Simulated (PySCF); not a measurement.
C₅H₁₅InSi (SMILES C[CH2][In]([CH2]C)[CH2][SiH3])

```tsv
atom	x (Å)	y (Å)	z (Å)
In	0.3333	0.2751	-0.4801
C	2.3429	-0.1176	0.2817
C	2.3847	-0.4823	1.7634
H	2.9708	0.7639	0.0758
H	2.7541	-0.9419	-0.3262
H	3.4145	-0.6821	2.1073
H	1.9890	0.3234	2.4033
H	1.7932	-1.3852	1.9837
C	-0.3683	2.1927	-1.2579
C	-1.8088	2.1872	-1.7515
H	0.3282	2.4903	-2.0608
H	-0.2246	2.9362	-0.4548
H	-2.1216	3.1724	-2.1394
H	-1.9641	1.4599	-2.5649
H	-2.5179	1.9197	-0.9513
C	-1.1422	-1.3486	-0.4912
Si	-1.3165	-2.2582	1.1271
H	-2.1104	-0.9207	-0.7993
H	-0.8335	-2.0658	-1.2722
H	-0.0606	-3.0094	1.4487
H	-1.5640	-1.3033	2.2586
H	-2.4421	-3.2507	1.1431
```

Geometry: PBE0-D3(BJ)/def2-SVP; core potentials replace the inner electrons of In.

Theory: PySCF, CAM-B3LYP/def2-SVPD, SCF density, gas phase, scalar-relativistic core potentials on the heavy atoms.

What will maps of the electron density and electron localisation function show?

C–C (1.52 Å): ρ at the midpoint is about 1.6 e/Å³; the ELF peaks at about 0.95 between the atoms, as expected for a shared electron pair.
C–In (2.18 Å): ρ is about 0.63 e/Å³ halfway; the ELF peaks at about 0.90 in the valence shell of C, 0.7 Å from its nucleus, and drops to about 0.20 between the two atoms.
C–H (1.10 Å): ρ is about 1.9 e/Å³ halfway; the ELF climbs to about 1 towards the hydrogen, as it does in any bond to H (an ordinary covalent bond to hydrogen).

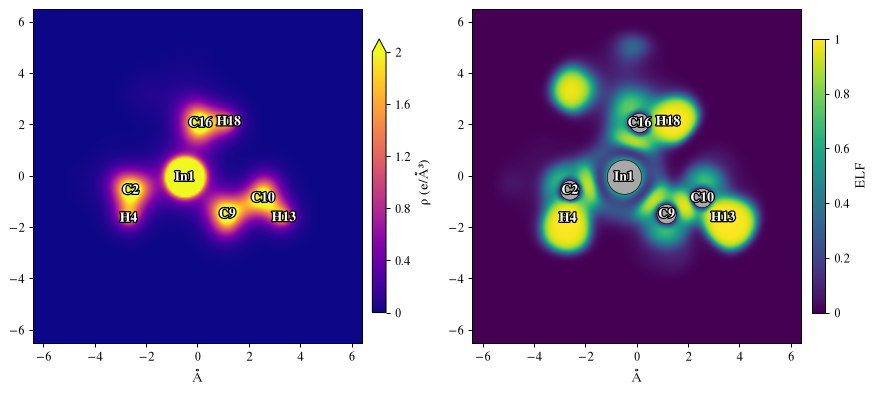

Computed electron density and electron localisation function on the plane of atoms C2, In1 and C9, in this order. Grey discs cover the atomic cores in the ELF map. 

Run time: the TDDFT CAM-B3LYP/def2-SVPD run behind this (22 atoms in its input) took 4.7 min (wall time) on one thread of AMD EPYC, with a peak memory of 1.7 GiB. The host was shared, so the time is rough.
